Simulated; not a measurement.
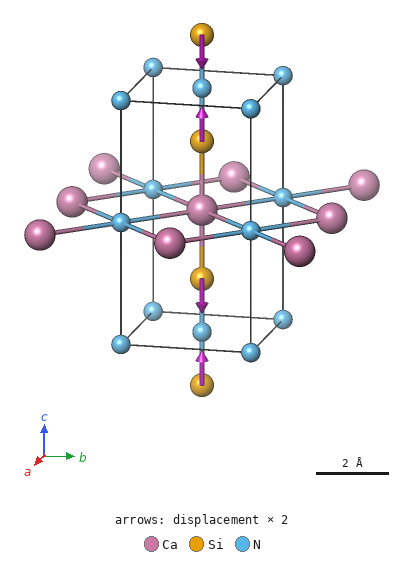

A relaxation of crystalline CaSi₂N₃ (a generated structure, set up in P4/mmm) (coarse preliminary run). The starting structure is drawn; purple arrows show the displacements (the part carried along by the change of the cell is left out), 2 times their true length.

Style: ball-and-stick. Shown: the cell of the calculation, slightly off an axis.

All numbers below come from DFT PBE, scalar-relativistic, plane waves, PAW. Settings: plane-wave cutoff 420 eV; k-point mesh 4 × 4 × 4; occupations gaussian; smearing width 0.1 eV; collinear spin; cell and atoms relaxed; force threshold 0.04 eV/Å; at most 70 steps.

> What happened in the run?

After 15 accepted moves (18 points after the start) the energy has fallen by 1504 meV per atom. Largest force component: 7.1 eV/Å at the start, 0.00038 eV/Å at the end. The pressure goes from 26.63 to 0.05 GPa. At 3 points the geometry stayed and the basis and grid were re-selected for the new cell (energy shift of 47.5 meV per atom at most each time). The largest moves relative to the cell, 0.51 Å, are those of Si atoms. N and Ca stay in place. The drawn cell changes as follows: a = b 3.758 → 3.159 Å (−15.9 %), c 7.084 → 10.163 Å (+43.5 %); the volume changes by +1.4 %. Near-neighbour distances that change, for instance: Ca–Si 1.998 → 3.377 Å, Ca–Ca 3.758 → 3.159 Å, Ca–N 2.657 → 2.234 Å, Si–Si 3.088 → 3.410 Å. The space group stays P4/mmm (No. 123). The run may lie on a higher electronic state than the lowest, so the end point isn't shown to be the ground-state structure. The run took 3 min on 1 thread of Arm Neoverse V1, with other jobs on the host, peak memory 0.43 GiB.

Limits of the set-up: the k-point mesh is coarse for a cell with partly filled bands.
